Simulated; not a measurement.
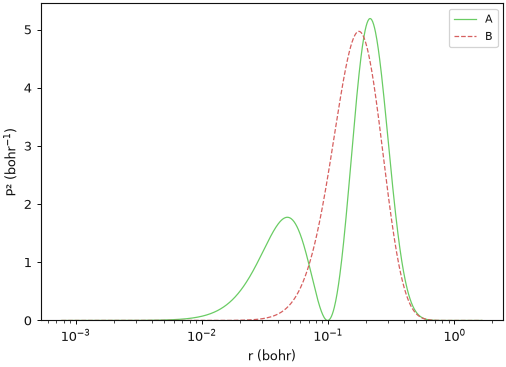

The terbium ion Tb²⁸⁺ in the configuration [Ar] 3d10 4p6 4d3 (high spin). Theory: scalar-relativistic Kohn-Sham, XLYP, spin-polarised, spherical densities, finite nucleus (computed with the in-house radial solver).

```
Z 65
configuration [Ar] 3d10 4p6 4d3
relativity scalar-relativistic
functional xlyp
spin polarised
nucleus finite rms 5.06 fm
c 137.035999084
```

The plot shows the radial probability densities P² of 3d up and 3p up.

**Which curve belongs to which orbital?**

A is 3p up; B is 3d up. 3d up: outer maximum at 0.175 bohr, ⟨r⟩ = 0.213 bohr, 0 nodes, eigenvalue −2185 eV; 3p up: outer maximum at 0.215 bohr, ⟨r⟩ = 0.236 bohr, 1 node, eigenvalue −2564 eV.

Run time: the run behind this took 0.2 s of wall time on one thread (processor not recorded).
